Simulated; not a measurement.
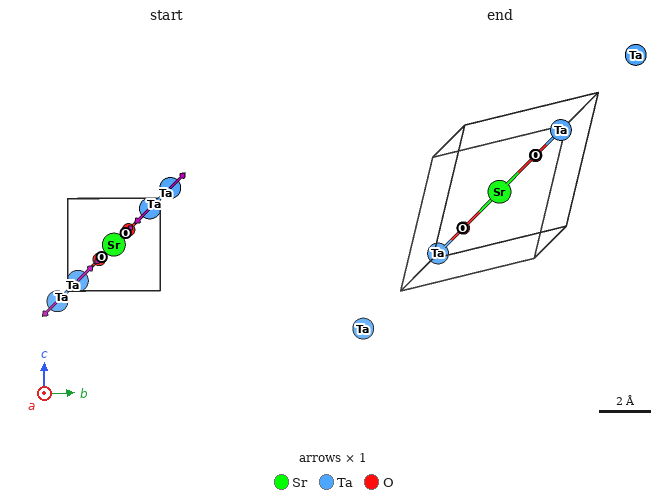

The structure of crystalline SrTa2O2 (a generated structure, set up in R-3m) (coarse preliminary run) before (left) and after (right) a relaxation, at one scale. The purple arrows give the displacements (the part carried along by the change of the cell is left out), at their true length.

A ball-and-stick model of the cell of the calculation, seen along the a axis.

All numbers below come from DFT PBE, scalar-relativistic, plane waves, PAW.

Input file:
```yaml
crystal:
  lattice:
    - [2.57895955, 1.48896299, 2.11987805]
    - [-2.57895955, 1.48896299, 2.11987805]
    - [0.0, -2.97792599, 2.11987805]
  atoms:
    - { symbol: Sr, position: [0.5, 0.5, 0.5] }
    - { symbol: Ta, position: [0.11069012, 0.11069012, 0.11069012] }
    - { symbol: Ta, position: [0.88930988, 0.88930988, 0.88930988] }
    - { symbol: O, position: [0.34040299, 0.34040299, 0.34040299] }
    - { symbol: O, position: [0.65959701, 0.65959701, 0.65959701] }
basis:
  ecutwfc: 420
kpoints:
  mp_grid: { grid: [6, 6, 6] }
hamiltonian:
  xc: pbe
scf:
  occupations: { method: gaussian, width: 0.1 }
  lower_state_search: "off"
output:
  forces: true
  stress: true
  eigenvalues: true
relax:
  adjacent_minimum: "off"
  f_tol: 0.04
  max_steps: 70
  cell: { stress_tol: 0.4 }
```

Launched with:
```bash
dft run input.yaml --threads 1 --pin off --max-ram 2560MiB --backend cpu --events-out ev --progress --plain --runs-dir out
```

Q: Describe what moved and what it gained.

A: The largest moves relative to the cell, 1.07 Å, are those of Ta2 and Ta3. Ta2 goes along [1 1 1]. Largest moves by element: Ta 1.07 Å, O 0.31 Å. Sr stays in place. The drawn cell changes as follows: a = b = c 3.655 → 5.590 Å (+52.9 %), α 89.7° → 60.9°, β 89.7° → 60.9°, γ 89.7° → 60.9°; the volume changes by +157.8 %. Near-neighbour distances that change, for instance: Ta2–Ta3 1.408 → 5.147 Å, Sr1–Ta2 3.461 → 5.841 Å, Sr1–Ta2 (another image) 2.476 → 4.227 Å, Sr1–O4 1.015 → 2.485 Å. Near contacts open: Ta2–Ta3 (1.41 → 5.15 Å). The space group stays R-3m (No. 166). After 29 accepted moves (33 points after the start) the energy has fallen by 162.029 eV per cell of the calculation. The largest force component goes from 180 to 0.031 eV/Å. Pressure: 1035.14 GPa at the start and 0.07 GPa at the end. The line search rejected the trial step at point 26 of the run, counted from 0. The SCF was repeated 3 times at an unchanged geometry on a basis and grid sized afresh for the cell, which shifted the energy by 4.390 eV per cell of the calculation at most. The run took 3.4 min on 1 thread of Intel(R) Xeon(R) Processor @ 2.70GHz, on a shared host, peak memory 0.47 GiB.
